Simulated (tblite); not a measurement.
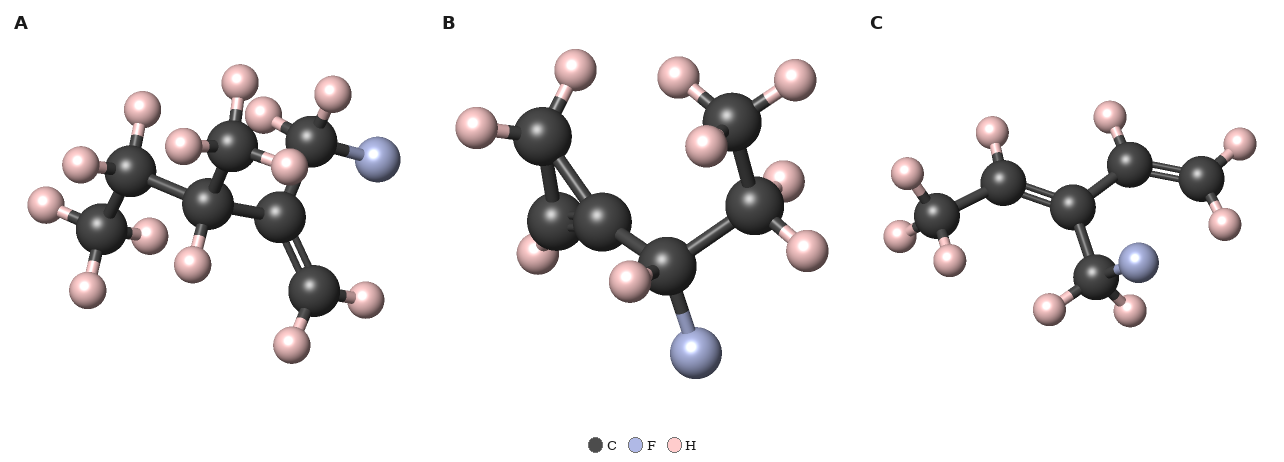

Source: calculation with tblite.

```xyz
16
charge 0, multiplicity 1
C    -2.4708   -0.7930   -0.4191
C    -1.4333   -0.6779    0.4021
C    -0.1311   -0.1144    0.0654
C     0.7870    0.0449    1.0263
C     2.1585    0.6171    0.9266
C     0.1015    0.2664   -1.3719
F    -0.6622    1.3594   -1.7307
H    -2.4474   -0.4607   -1.4424
H    -3.4037   -1.2110   -0.0814
H    -1.5311   -1.0064    1.4294
H     0.5249   -0.2845    2.0249
H     2.8982   -0.1717    1.0728
H     2.3042    1.3486    1.7207
H     2.3502    1.1015   -0.0253
H    -0.1925   -0.5504   -2.0409
H     1.1401    0.5410   -1.5679
```

### Which picture belongs to the input above?

C. The file holds C6H9F, `C=C/C(=C/C)CF`.

Cost: 3 timed runs behind this (inputs of 16 to 21 atoms) took 0.31 to 0.57 s of wall time each, on one thread of Arm Neoverse V2. The hosts were shared, so the times are rough.
